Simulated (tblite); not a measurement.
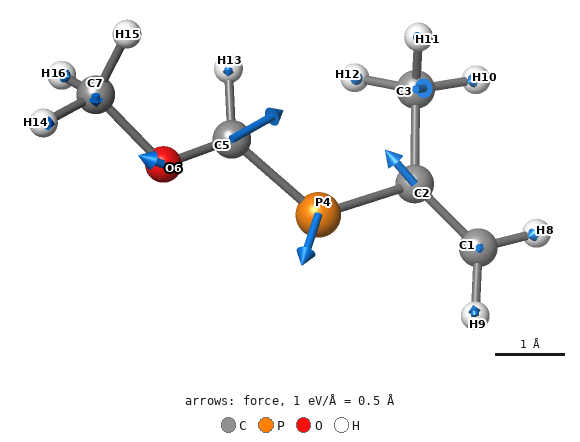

Starting geometry of C$_{5}$H$_{9}$OP with the computed forces as blue arrows. A ball-and-stick model, seen at a tilt.

Method: GFN2-xTB geometry optimisation, gas phase (tblite 0.8.0). 

What follows when this structure is relaxed?

It isn't relaxed: the largest force vector, on C5, is 2.19 eV/Å. The final displacements have little in common with the starting forces (cosine between the two patterns 0.21). Over 49 geometry steps the energy falls by 0.473 eV. The largest moves after the best rigid fit, 0.40 Å, are those of H11 and H12. Largest moves by element: H 0.40 Å, P 0.35 Å, C 0.33 Å, O 0.11 Å. Among the contacts that change: O6–C7 1.431 → 1.406 Å, P4–C5 1.708 → 1.684 Å, C2–P4 1.851 → 1.829 Å, C5–O6 1.336 → 1.356 Å. Bond angles that change, for instance: C2–P4–C5 121.9° → 102.0°, C3–C2–P4 117.9° → 122.7°, C1–C2–C3 125.0° → 121.3°. The run took 0.29 s on 1 thread of Arm Neoverse V1, on a shared host.
